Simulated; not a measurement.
# Dielectric response of BaF2 (110) films, part 3 of 4

How well do thin fluorite BaF2 (110) films screen a perpendicular field?

Plane-wave DFT, LDA, built-in PAW.

So far. Step 8 (Response with the atoms relaxed, 12 atoms, units 4): The induced dipole is that of a conductor 7.75 Å thick. Step 9 (Relaxing the slab, 18 atoms, units 6): The gap is 5.83 eV, with the valence edge 6.75 eV and the conduction edge 0.92 eV under the upper vacuum level.

## (10) Single point, 18 atoms, units 6, field 0.05 V/Å

Contents of input.yaml:

```yaml
crystal:
  lattice:
    - [4.38406204, 0.0, 0.0]
    - [0.0, 6.2, 0.0]
    - [0.0, 0.0, 28.9601551084]
  atoms:
    - { symbol: Ba, position: [0.5, 0.5, 0.3253758251] }
    - { symbol: F, position: [0.0, 0.7245262801, 0.3229686936] }
    - { symbol: F, position: [0.0, 0.2754737199, 0.3229686936] }
    - { symbol: Ba, position: [0.0, 0.0, 0.3891689508] }
    - { symbol: F, position: [0.5, 0.2458770597, 0.3925572147] }
    - { symbol: F, position: [0.5, 0.7541229403, 0.3925572147] }
    - { symbol: Ba, position: [0.5, 0.5, 0.465550372] }
    - { symbol: F, position: [0.0, 0.7447759118, 0.4633144031] }
    - { symbol: F, position: [0.0, 0.2552240882, 0.4633144031] }
    - { symbol: Ba, position: [0.0, 0.0, 0.5344496925] }
    - { symbol: F, position: [0.5, 0.2447752374, 0.536685654] }
    - { symbol: F, position: [0.5, 0.7552247626, 0.536685654] }
    - { symbol: Ba, position: [0.5, 0.5, 0.61083097] }
    - { symbol: F, position: [0.0, 0.7458761042, 0.6074427953] }
    - { symbol: F, position: [0.0, 0.2541238958, 0.6074427953] }
    - { symbol: Ba, position: [0.0, 0.0, 0.6746240675] }
    - { symbol: F, position: [0.5, 0.2245284479, 0.6770313003] }
    - { symbol: F, position: [0.5, 0.7754715521, 0.6770313003] }
kpoints:
  mp_grid: { grid: [6, 4, 1] }
hamiltonian:
  xc: lda
scf:
  occupations: { method: fixed }
  convergence: { dr2_threshold: 1.0e-10 }
efield:
  axis: 3
  dipole_correction: true
  ramp_position: 0.97
  ramp_width: 0.06
  amplitude: 0.05
output:
  write_potential: true
  write_density: true
  volumetric_format: npy
```

Started as:

```sh
dft run input.yaml --threads 4 --pin off --max-ram 12288MiB --backend cpu --events-out ev --progress --plain --runs-dir out
```

Numbers of over 12 decimals in the logs are rounded to 6 here.

What it wrote:

```text
[...]
Crystal: 18 atoms, lattice volume = 787.171 Å³
Basis set: ecut = 420 eV, 15419 PW (Γ)
Bands: 90, of which v1, the nominal top of the filled ones, is band 72 counted from 1 (71 counted from 0)
Symmetry: 4 space group operations
k-points: 12 of 24
[...]
k-point 0: bands = [... 68 lower, -2.4417, -2.4244, -2.3138, -2.2339, 3.3707, 3.7103, 4.3060, 4.5465, ... 14 higher]
  k-point 1: bands = [... 68 lower, -2.4871, -2.4575, -2.2836, -2.2683, 3.6365, 3.9884, 4.5990, 4.7221, ... 14 higher]
  k-point 2: bands = [... 68 lower, -2.4605, -2.4385, -2.2619, -2.2570, 4.1068, 4.4562, 4.5528, 4.9001, ... 14 higher]
  k-point 11: bands = [... 68 lower, -2.5710, -2.5249, -2.5127, -2.3371, 4.7717, 4.7890, 5.1248, 5.1456, ... 14 higher]
[key lines of the parts left out:]
SCF converged after 13 iterations
Free energy (F): -44238.112009 eV
Fermi energy:    -2.231934 eV
Dipole field:    D = 0.013114 V/Å  (p = 0.057049 e·Å, saw-weighted, corrected)
```

The job ended after 41 s (4 threads of Arm Neoverse V1, shared host; peak memory 2 GiB).

The dipole is 0.0570 e·Å, and the gap on the mesh 5.603 eV.

## (11) Atoms held, 18 atoms, units 6, field -0.05 V/Å

input.yaml, as its differences from that of step 10:

```diff
@@ -36,3 +36,3 @@
   ramp_width: 0.06
-  amplitude: 0.05
+  amplitude: -0.05
 output:
```

What it wrote:

```text
[...]
Crystal: 18 atoms, lattice volume = 787.171 Å³
Basis set: ecut = 420 eV, 15419 PW (Γ)
Bands: 90, of which v1, the nominal top of the filled ones, is band 72 counted from 1 (71 counted from 0)
Symmetry: 4 space group operations
k-points: 12 of 24
[...]
k-point 0: bands = [... 68 lower, -2.4417, -2.4244, -2.3138, -2.2339, 3.3708, 3.7103, 4.3062, 4.5465, ... 14 higher]
  k-point 1: bands = [... 68 lower, -2.4871, -2.4576, -2.2835, -2.2683, 3.6366, 3.9884, 4.5992, 4.7221, ... 14 higher]
  k-point 2: bands = [... 68 lower, -2.4605, -2.4385, -2.2619, -2.2570, 4.1071, 4.4561, 4.5526, 4.9003, ... 14 higher]
  k-point 11: bands = [... 68 lower, -2.5710, -2.5249, -2.5127, -2.3371, 4.7718, 4.7890, 5.1248, 5.1456, ... 14 higher]
[key lines of the parts left out:]
SCF converged after 13 iterations
Free energy (F): -44238.112009 eV
Fermi energy:    -2.231931 eV
Dipole field:    D = -0.013115 V/Å  (p = -0.057054 e·Å, saw-weighted, corrected)
```

The job ended after 41 s (4 threads; peak memory 2 GiB).

The dipole is -0.0571 e·Å, and the gap on the mesh 5.603 eV.

## (12) Response with the atoms held, 18 atoms, units 6

This step: plane-wave DFT, LDA, built-in PAW; response to a field along the normal, atoms held.

Local field over the applied field, running mean. From the potentials at -0.05 and 0.05 V/Å; running mean over 2.192 Å, taken twice. Table of local field over applied field by z:

| z (Å) | local field over applied field |
| --- | --- |
| 6 | 0.990 |
| 8 | 0.741 |
| 10 | 0.396 |
| 12 | 0.411 |
| 14 | 0.407 |
| 16 | 0.415 |
| 18 | 0.390 |
| 20 | 0.524 |
| 22 | 0.929 |
| 24 | 0.999 |

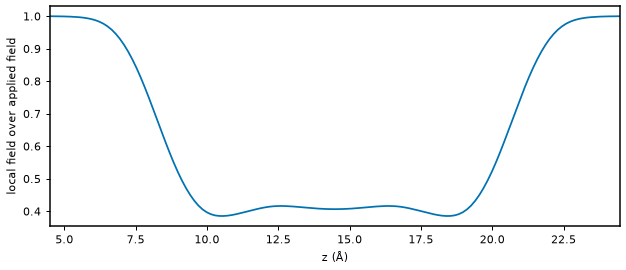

Local field over applied field against z.

The induced dipole is that of a conductor 7.60 Å thick.

## (13) Relaxation, 27 atoms, units 9

This step: plane-wave DFT, LDA, built-in PAW.

System of this step: BaF2 (110), 9 units. The cell holds 27 atoms: 9 Ba and 18 F. Its edges and angles: a = 4.384 Å, b = 6.200 Å, c = 35.536 Å, α = 90.0°, β = 90.0°, γ = 90.0°. It derives from BaF2 (fluorite BaF2). Vacuum lies along c.

The next thickness, treated alike, so that differences show the interior and the faces cancel.

Contents of input.yaml:

```yaml
crystal:
  lattice:
    - [4.38406204, 0.0, 0.0]
    - [0.0, 6.2, 0.0]
    - [0.0, 0.0, 35.5362481734]
  atoms:
    - { symbol: Ba, position: [0.5, 0.5, 0.2532625266] }
    - { symbol: F, position: [0.0, 0.75, 0.2532625266] }
    - { symbol: F, position: [0.0, 0.25, 0.2532625266] }
    - { symbol: Ba, position: [0.0, 0.0, 0.314946895] }
    - { symbol: F, position: [0.5, 0.25, 0.314946895] }
    - { symbol: F, position: [0.5, 0.75, 0.314946895] }
    - { symbol: Ba, position: [0.5, 0.5, 0.3766312633] }
    - { symbol: F, position: [0.0, 0.75, 0.3766312633] }
    - { symbol: F, position: [0.0, 0.25, 0.3766312633] }
    - { symbol: Ba, position: [0.0, 0.0, 0.4383156317] }
    - { symbol: F, position: [0.5, 0.25, 0.4383156317] }
    - { symbol: F, position: [0.5, 0.75, 0.4383156317] }
    - { symbol: Ba, position: [0.5, 0.5, 0.5] }
    - { symbol: F, position: [0.0, 0.75, 0.5] }
    - { symbol: F, position: [0.0, 0.25, 0.5] }
    - { symbol: Ba, position: [0.0, 0.0, 0.5616843683] }
    - { symbol: F, position: [0.5, 0.25, 0.5616843683] }
    - { symbol: F, position: [0.5, 0.75, 0.5616843683] }
    - { symbol: Ba, position: [0.5, 0.5, 0.6233687367] }
    - { symbol: F, position: [0.0, 0.75, 0.6233687367] }
    - { symbol: F, position: [0.0, 0.25, 0.6233687367] }
    - { symbol: Ba, position: [0.0, 0.0, 0.685053105] }
    - { symbol: F, position: [0.5, 0.25, 0.685053105] }
    - { symbol: F, position: [0.5, 0.75, 0.685053105] }
    - { symbol: Ba, position: [0.5, 0.5, 0.7467374734] }
    - { symbol: F, position: [0.0, 0.75, 0.7467374734] }
    - { symbol: F, position: [0.0, 0.25, 0.7467374734] }
kpoints:
  mp_grid: { grid: [6, 4, 1] }
hamiltonian:
  xc: lda
scf:
  occupations: { method: fixed }
  convergence: { dr2_threshold: 1.0e-09 }
efield:
  axis: 3
  dipole_correction: true
  ramp_position: 0.97
  ramp_width: 0.06
relax:
  f_tol: 0.003
  max_steps: 100
output:
  eigenvalues: true
  dos: { projected: true, e_range: [-7, 7] }
  write_potential: true
  write_density: true
  volumetric_format: npy
checkpoint:
  write: rel9.run
  compress: false
  write_wavefunctions: false
```

What it wrote:

```text
[...]
Crystal: 27 atoms, lattice volume = 965.917 Å³
Basis set: ecut = 420 eV, 18889 PW (Γ)
Bands: 135, of which v1, the nominal top of the filled ones, is band 108 counted from 1 (107 counted from 0)
Symmetry: 4 space group operations
k-points: 12 of 24
[...]
- { symbol: Ba, position: [0.500000, 0.500000, 0.616566] }
[...]
- { symbol: Ba, position: [0, -2.175047984271757e-18, 0.678132] }
    - { symbol: F, position: [0.500000, 0.245902, 0.675734] }
    - { symbol: F, position: [0.500000, 0.754098, 0.675734] }
    - { symbol: Ba, position: [0.500000, 0.500000, 0.730503] }
    - { symbol: F, position: [0, 0.724531, 0.732221] }
    - { symbol: F, position: [0, 0.275469, 0.732221] }
[key lines of the parts left out:]
SCF converged after 8 iterations
Free energy (F): -66358.079930 eV
Fermi energy:    -1.325626 eV
Dipole field:    D = 0.000000 V/Å  (p = 0.000000 e·Å, saw-weighted, corrected)
Work function:   Φ+ = 6.7256 eV   Φ− = 6.7255 eV
```

The job ended after 8.1 min (4 threads; peak memory 3 GiB).

The steps of the relaxation:

| step | energy less that of the first step (eV) | largest force component (eV/Å) |
| --- | --- | --- |
| 1 | 0.0000 | 1.1134 |
| 2 | -0.4489 | 0.4312 |
| 3 | -0.7016 | 0.1043 |
| 4 | -0.8373 | 0.0432 |
| 5 | -0.8545 | 0.0205 |
| 6 | -0.8547 | 0.0057 |
| 7 | -0.8547 | 0.0007 |

The run keeps the 4 symmetry operations that it works with, so distortions that break them were not tested.

The atoms that moved most (Å):

```csv
atom,dx,dy,dz,length
Ba1,0.000,0.000,0.577,0.577
Ba25,0.000,0.000,-0.577,0.577
F2,0.000,-0.158,0.516,0.539
F3,0.000,0.158,0.516,0.539
F26,0.000,-0.158,-0.516,0.539
F27,0.000,0.158,-0.516,0.539
F23,0.000,-0.025,-0.331,0.332
F24,0.000,0.025,-0.331,0.332
```

The electron's electrostatic potential energy less the highest filled level oscillates, so the rows of the table below give means over windows of 2 Å about each position, cut where the curve ends. Its maxima inside the range that stand out by 2 % of the span (Å: eV): 13.3: 0.752, 15.8: 0.559, 17.8: 0.646, 19.7: 0.559, 22.2: 0.752. Its minima: 10.5: -0.528, 14.7: 0.171, 16.7: 0.281, 18.8: 0.281, 20.9: 0.171, 25.0: -0.528.

Running mean over 2.192 Å of the planar mean; the ramp of the sawtooth is left out. Electron's electrostatic potential energy less the highest filled level against z; means over each step:

```csv
z (Å),electron's electrostatic potential energy less the highest filled level (eV)
4,6.73
6,6.72
8,5.08
10,0.251
12,0.450
14,0.469
16,0.417
18,0.482
20,0.393
22,0.555
24,0.226
26,0.950
28,6.03
30,6.72
32,6.73
```

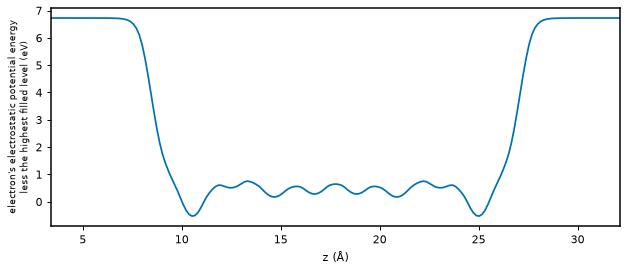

Electron's electrostatic potential energy less the highest filled level, plotted against z.

The relaxation took 7 steps and lowered the energy by 0.85 eV; the largest force on the free atoms ends at 7.3e-4 eV/Å.

The gap is 5.84 eV, with the valence edge 6.73 eV and the conduction edge 0.88 eV under the upper vacuum level.

## (14) Atoms held, 27 atoms, units 9, field 0.05 V/Å

Contents of input.yaml:

```yaml
crystal:
  lattice:
    - [4.38406204, 0.0, 0.0]
    - [0.0, 6.2, 0.0]
    - [0.0, 0.0, 35.5362481734]
  atoms:
    - { symbol: Ba, position: [0.5, 0.5, 0.2694966658] }
    - { symbol: F, position: [0.0, 0.7245305646, 0.2677789751] }
    - { symbol: F, position: [0.0, 0.2754694354, 0.2677789751] }
    - { symbol: Ba, position: [0.0, 0.0, 0.3218684957] }
    - { symbol: F, position: [0.5, 0.2459016572, 0.3242658346] }
    - { symbol: F, position: [0.5, 0.7540983428, 0.3242658346] }
    - { symbol: Ba, position: [0.5, 0.5, 0.3834339706] }
    - { symbol: F, position: [0.0, 0.7449688313, 0.3823013223] }
    - { symbol: F, position: [0.0, 0.2550311687, 0.3823013223] }
    - { symbol: Ba, position: [0.0, 0.0, 0.4410010966] }
    - { symbol: F, position: [0.5, 0.244281898, 0.4414547339] }
    - { symbol: F, position: [0.5, 0.755718102, 0.4414547339] }
    - { symbol: Ba, position: [0.5, 0.5, 0.5] }
    - { symbol: F, position: [0.0, 0.7446941214, 0.5] }
    - { symbol: F, position: [0.0, 0.2553058786, 0.5] }
    - { symbol: Ba, position: [0.0, 0.0, 0.5589989035] }
    - { symbol: F, position: [0.5, 0.244281898, 0.5585452661] }
    - { symbol: F, position: [0.5, 0.755718102, 0.5585452661] }
    - { symbol: Ba, position: [0.5, 0.5, 0.6165660294] }
    - { symbol: F, position: [0.0, 0.7449688313, 0.6176986777] }
    - { symbol: F, position: [0.0, 0.2550311687, 0.6176986777] }
    - { symbol: Ba, position: [0.0, 0.0, 0.6781315044] }
    - { symbol: F, position: [0.5, 0.2459016575, 0.6757341653] }
    - { symbol: F, position: [0.5, 0.7540983425, 0.6757341653] }
    - { symbol: Ba, position: [0.5, 0.5, 0.7305033343] }
    - { symbol: F, position: [0.0, 0.7245305649, 0.7322210249] }
    - { symbol: F, position: [0.0, 0.2754694351, 0.7322210249] }
kpoints:
  mp_grid: { grid: [6, 4, 1] }
hamiltonian:
  xc: lda
scf:
  occupations: { method: fixed }
  convergence: { dr2_threshold: 1.0e-10 }
efield:
  axis: 3
  dipole_correction: true
  ramp_position: 0.97
  ramp_width: 0.06
  amplitude: 0.05
output:
  write_potential: true
  write_density: true
  volumetric_format: npy
```

What it wrote:

```text
[...]
Crystal: 27 atoms, lattice volume = 965.917 Å³
Basis set: ecut = 420 eV, 18889 PW (Γ)
Bands: 135, of which v1, the nominal top of the filled ones, is band 108 counted from 1 (107 counted from 0)
Symmetry: 4 space group operations
k-points: 12 of 24
[...]
k-point 0: bands = [... 104 lower, -1.4899, -1.3644, -1.2432, -1.1633, 4.2935, 4.7495, 5.1764, 5.3918, ... 23 higher]
  k-point 1: bands = [... 104 lower, -1.5152, -1.4333, -1.2128, -1.1982, 4.5561, 5.0339, 5.5074, 5.6485, ... 23 higher]
  k-point 2: bands = [... 104 lower, -1.5174, -1.4941, -1.1912, -1.1858, 5.0229, 5.4752, 5.5009, 5.9536, ... 23 higher]
  k-point 11: bands = [... 104 lower, -1.5293, -1.5009, -1.4552, -1.2673, 5.6827, 5.7165, 5.9160, 5.9442, ... 23 higher]
[key lines of the parts left out:]
SCF converged after 13 iterations
Free energy (F): -66358.082051 eV
Fermi energy:    -1.161419 eV
Dipole field:    D = 0.015888 V/Å  (p = 0.084812 e·Å, saw-weighted, corrected)
```

Run time: 94 s. Hardware: 4 threads; peak memory 3.3 GiB; 6.1 min of CPU time.

The dipole is 0.0848 e·Å, and the gap on the mesh 5.455 eV.

## (15) Atoms held, 27 atoms, units 9, field -0.05 V/Å

input.yaml, as its differences from that of step 14:

```diff
@@ -45,3 +45,3 @@
   ramp_width: 0.06
-  amplitude: 0.05
+  amplitude: -0.05
 output:
```

What it wrote:

```text
[...]
Crystal: 27 atoms, lattice volume = 965.917 Å³
Basis set: ecut = 420 eV, 18889 PW (Γ)
Bands: 135, of which v1, the nominal top of the filled ones, is band 108 counted from 1 (107 counted from 0)
Symmetry: 4 space group operations
k-points: 12 of 24
[...]
k-point 0: bands = [... 104 lower, -1.4899, -1.3644, -1.2432, -1.1633, 4.2935, 4.7495, 5.1764, 5.3918, ... 23 higher]
  k-point 1: bands = [... 104 lower, -1.5152, -1.4333, -1.2128, -1.1982, 4.5561, 5.0339, 5.5074, 5.6485, ... 23 higher]
  k-point 2: bands = [... 104 lower, -1.5174, -1.4941, -1.1912, -1.1858, 5.0229, 5.4752, 5.5009, 5.9536, ... 23 higher]
  k-point 11: bands = [... 104 lower, -1.5293, -1.5009, -1.4552, -1.2673, 5.6827, 5.7165, 5.9160, 5.9442, ... 23 higher]
[key lines of the parts left out:]
SCF converged after 13 iterations
Free energy (F): -66358.082051 eV
Fermi energy:    -1.161419 eV
Dipole field:    D = -0.015888 V/Å  (p = -0.084812 e·Å, saw-weighted, corrected)
```

Elapsed: 93 s, on 4 threads; peak memory 3.3 GiB; 6.1 min of CPU time.

The dipole is -0.0848 e·Å, and the gap on the mesh 5.455 eV.

## (16) Response with the atoms held, 27 atoms, units 9

This step: plane-wave DFT, LDA, built-in PAW; response to a field along the normal, atoms held.

Local field over the applied field, running mean. From the potentials at -0.05 and 0.05 V/Å; running mean over 2.192 Å, taken twice. Local field over applied field against z:

```
z (Å)  local field over applied field
    6                           0.993
    8                           0.776
   10                           0.406
   12                           0.408
   14                           0.410
   16                           0.409
   18                           0.410
   20                           0.409
   22                           0.412
   24                           0.398
   26                           0.455
   28                           0.868
   30                           0.998
```

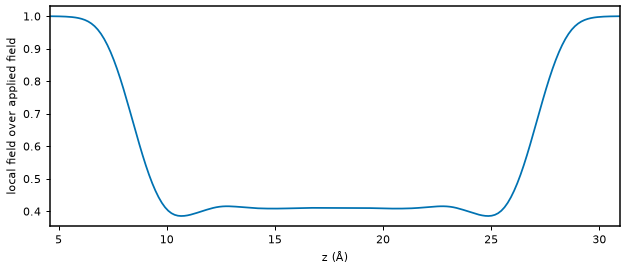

Local field over applied field, plotted against z.

The induced dipole is that of a conductor 11.29 Å thick.

## (17) Relaxing in the field, 27 atoms, units 9, field 0.05 V/Å

This step: plane-wave DFT, LDA, built-in PAW.

The same pair of relaxations in the field for this thickness.

input.yaml, as its differences from that of step 15:

```diff
@@ -45,3 +45,6 @@
   ramp_width: 0.06
-  amplitude: -0.05
+  amplitude: 0.05
+relax:
+  f_tol: 0.0006
+  max_steps: 70
 output:
```

What it wrote:

```text
[...]
Crystal: 27 atoms, lattice volume = 965.917 Å³
Basis set: ecut = 420 eV, 18889 PW (Γ)
Bands: 135, of which v1, the nominal top of the filled ones, is band 108 counted from 1 (107 counted from 0)
Symmetry: 4 space group operations
k-points: 12 of 24
[...]
- { symbol: Ba, position: [0, 0, 0.559071] }
[...]
- { symbol: Ba, position: [0.500000, 0.500000, 0.616658] }
[...]
- { symbol: Ba, position: [0, 0, 0.678193] }
    - { symbol: F, position: [0.500000, 0.246005, 0.675734] }
    - { symbol: F, position: [0.500000, 0.753995, 0.675734] }
    - { symbol: Ba, position: [0.500000, 0.500000, 0.730618] }
    - { symbol: F, position: [0, 0.724426, 0.732124] }
    - { symbol: F, position: [0, 0.275574, 0.732124] }
[key lines of the parts left out:]
SCF converged after 9 iterations
Free energy (F): -66358.083109 eV
Fermi energy:    -1.280233 eV
Dipole field:    D = 0.023819 V/Å  (p = 0.127148 e·Å, saw-weighted, corrected)
```

Elapsed: 3 min, on 4 threads; peak memory 2.8 GiB.

Hardly anything moved in the relaxation; the energy changed by under 0.2 meV an atom.

The relaxation took 3 steps and lowered the energy by 0.0011 eV; the largest force on the free atoms ends at 5.3e-4 eV/Å.

The dipole is 0.127 e·Å, and the gap on the mesh 5.703 eV.

## (18) Relaxing in the field, 27 atoms, units 9, field -0.05 V/Å

The opposite sign, again from the field-free geometry; the difference of the two cancels what relaxes without a field.

input.yaml, as its differences from that of step 17:

```diff
@@ -45,3 +45,3 @@
   ramp_width: 0.06
-  amplitude: 0.05
+  amplitude: -0.05
 relax:
```

What it wrote:

```text
[...]
Crystal: 27 atoms, lattice volume = 965.917 Å³
Basis set: ecut = 420 eV, 18889 PW (Γ)
Bands: 135, of which v1, the nominal top of the filled ones, is band 108 counted from 1 (107 counted from 0)
Symmetry: 4 space group operations
k-points: 12 of 24
[...]
- { symbol: Ba, position: [0, 0, 0.558927] }
[...]
- { symbol: Ba, position: [0.500000, 0.500000, 0.616474] }
[...]
- { symbol: Ba, position: [0, 0, 0.678073] }
    - { symbol: F, position: [0.500000, 0.245807, 0.675732] }
    - { symbol: F, position: [0.500000, 0.754193, 0.675732] }
    - { symbol: Ba, position: [0.500000, 0.500000, 0.730383] }
    - { symbol: F, position: [0, 0.724650, 0.732316] }
    - { symbol: F, position: [0, 0.275350, 0.732316] }
[key lines of the parts left out:]
SCF converged after 9 iterations
Free energy (F): -66358.083109 eV
Fermi energy:    -1.280233 eV
Dipole field:    D = -0.023819 V/Å  (p = -0.127148 e·Å, saw-weighted, corrected)
```

Elapsed: 3.1 min, on 4 threads; peak memory 2.8 GiB.

No atom moved by 0.005 Å in the relaxation.

The relaxation took 3 steps and lowered the energy by 0.0011 eV; the largest force on the free atoms ends at 5.3e-4 eV/Å.

The dipole is -0.127 e·Å, and the gap on the mesh 5.703 eV.

## (19) Response with the atoms relaxed, 27 atoms, units 9

This step: plane-wave DFT, LDA, built-in PAW; response to a field along the normal, atoms relaxed.

Numbers from this step:

```
equivalent conductor thickness p/(ε₀AE) : 16.93 Å
inner field over outer field            : 0.1237
local ε in the middle                   : 8.082
```

The local field over applied field oscillates, so the rows of the table below give means over windows of 2 Å about each position, cut where the curve ends. Its maxima inside the range that stand out by 2 % of the span (Å: value): 12.3: 0.216, 16.3: 0.150, 19.2: 0.150, 23.2: 0.216. Its minima: 10.2: -0.0299, 14.4: 0.0849, 17.2: 0.117, 21.2: 0.0849, 25.3: -0.0299.

Local field over the applied field, running mean. From the potentials at -0.05 and 0.05 V/Å; running mean over 2.192 Å, taken twice. Local field over applied field against z; means over each step:

```
z (Å)  local field over applied field
    6                           0.991
    8                           0.632
   10                          0.0684
   12                           0.162
   14                           0.115
   16                           0.138
   18                           0.124
   20                           0.132
   22                           0.130
   24                           0.135
   26                           0.128
   28                           0.783
   30                           0.997
```

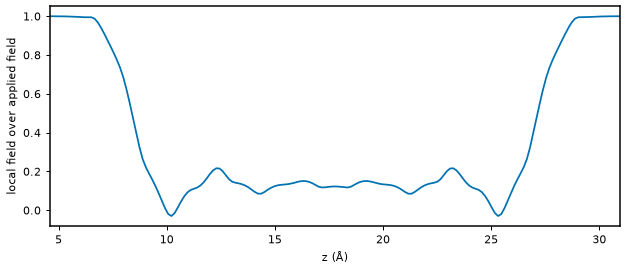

Local field over applied field against z.

The induced dipole is that of a conductor 16.93 Å thick.

(Part 3 of 4 ends here.)

[Logs are printed without paths, hosts, clocks, repeated set-up lines and the standing remarks that a program may print on its own settings, such as how far it seeks lower states.]

[Hosts, paths, dates, database ids (printed as entryN), source tags and the programs' standing remarks are cut or masked in the printed files.]

[Maps of the electrostatic potential energy from the program leave out the sawtooth potential of an applied field or a dipole correction, so their vacuum need not be flat; planar profiles and work functions include it.]
